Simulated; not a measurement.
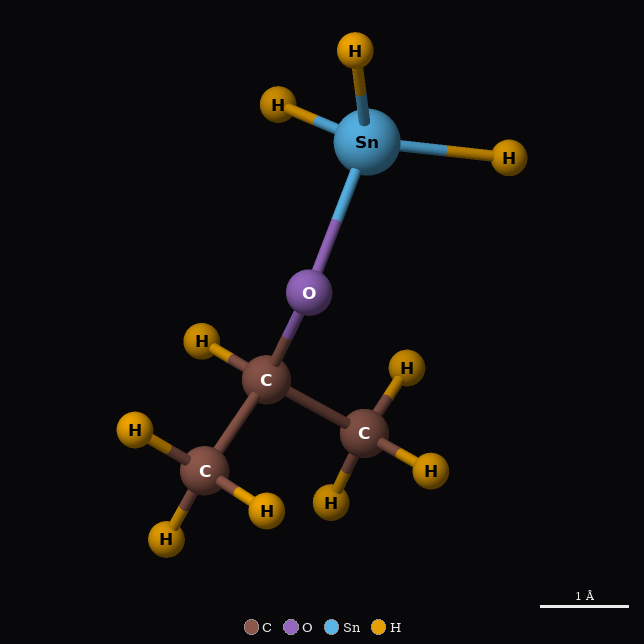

Starting geometry of the run.

Input file:

```yaml
crystal:
  periodic: [false, false, false]
  atoms:
    - {symbol: C, position_ang: [-0.900244, -1.171579, 0.023336]}
    - {symbol: C, position_ang: [0.095443, -0.161708, 0.566750]}
    - {symbol: C, position_ang: [1.163280, -0.826287, 1.411550]}
    - {symbol: O, position_ang: [0.754215, 0.528802, -0.475421]}
    - {symbol: Sn, position_ang: [-0.210892, 1.827024, -1.594886]}
    - {symbol: H, position_ang: [-1.384612, -1.721468, 0.834177]}
    - {symbol: H, position_ang: [-0.390262, -1.886791, -0.627279]}
    - {symbol: H, position_ang: [-1.687784, -0.683901, -0.559791]}
    - {symbol: H, position_ang: [-0.451481, 0.554716, 1.203486]}
    - {symbol: H, position_ang: [1.866839, -0.081381, 1.786734]}
    - {symbol: H, position_ang: [1.719265, -1.548784, 0.808609]}
    - {symbol: H, position_ang: [0.720172, -1.349497, 2.262608]}
    - {symbol: H, position_ang: [1.025940, 2.814137, -2.215672]}
    - {symbol: H, position_ang: [-1.049024, 0.998037, -2.831131]}
    - {symbol: H, position_ang: [-1.292756, 2.657782, -0.563768]}
basis:
  gaussian: {orbitals: def2-SVP}
hamiltonian: {xc: {name: revPBE}}
md: {timestep: 1 fs, n_steps: 30, ensemble: nvt_nose_hoover, temperature: 1000, initial_velocities: maxwell_boltzmann, seed: 247}
```

It was started with:

```sh
dft run in.yaml --threads 4 --pin off --events-out ev --progress --plain --max-ram 11315MiB
```

Output (its end):

```
mean field -11146.42593694 eV, -409.6235978636 hartree, gradient 2.2e-5 eV, S^2 0.000000; 1 other end points of the search recorded, 0 dependent functions left out
the calculation of the forces begins
reference -11146.42599564 eV, -409.6236000209 hartree; 29, 29 occupied and 103, 103 virtual orbitals, 1488 factors
md step    30: t =    30.00 fs  T =   372.5 K  F+E_penalty+E_count = -11146.42593694 eV  E_kin = 0.625861 eV  conserved = -11145.83242467 eV  (31 SCF iters)
Total energy: -11146.42599564 eV, -409.6236000209 hartree
Atom 0 at    -0.982563    -1.345592     0.017555 Å, force     2.986598     0.545584    -1.332185 eV/Å
Atom 1 at     0.054006    -0.297554     0.667571 Å, force     0.463748     0.883711    -0.182350 eV/Å
Atom 2 at     1.239840    -0.926914     1.512834 Å, force     2.055413    -0.230963    -3.550716 eV/Å
Atom 3 at     0.778885     0.625176    -0.365425 Å, force    -1.257252    -1.807102     1.333624 eV/Å
Atom 4 at    -0.217964     1.861282    -1.625134 Å, force     1.079180     0.408752    -0.677932 eV/Å
Atom 5 at    -1.540093    -1.981463     0.687853 Å, force    -0.034497    -0.590688     0.971305 eV/Å
Atom 6 at    -0.297686    -1.936773    -0.675971 Å, force    -0.514741    -0.225548     0.820686 eV/Å
Atom 7 at    -1.709153    -1.028450    -0.735485 Å, force    -0.431609     1.164013    -0.003181 eV/Å
Atom 8 at    -0.434082     0.406592     1.386208 Å, force    -0.323901    -0.140981    -0.260919 eV/Å
Atom 9 at     2.104198    -0.165925     1.454273 Å, force    -0.723116    -0.678949    -0.748772 eV/Å
Atom 10 at     1.689640    -1.946118     1.054324 Å, force    -1.037255     1.888466     1.094108 eV/Å
Atom 11 at     1.232032    -0.888422     2.570937 Å, force    -1.219939    -0.767440     1.926385 eV/Å
Atom 12 at     1.171056     2.421900    -2.649870 Å, force    -0.641166    -0.182447     0.572206 eV/Å
Atom 13 at    -1.208973     0.970278    -2.718958 Å, force    -0.322903    -0.048385     0.054812 eV/Å
Atom 14 at    -0.927017     3.228300    -0.798237 Å, force    -0.078560    -0.218023    -0.017072 eV/Å
Dipole moment:    -0.348475    -0.016761     0.102068 e Å
```

The run converged.

Time and hardware: the calculation behind this (15 atoms in its input) needed 45 s on 4 threads of Arm Neoverse V2. The host was shared with other jobs. The program was a development build.
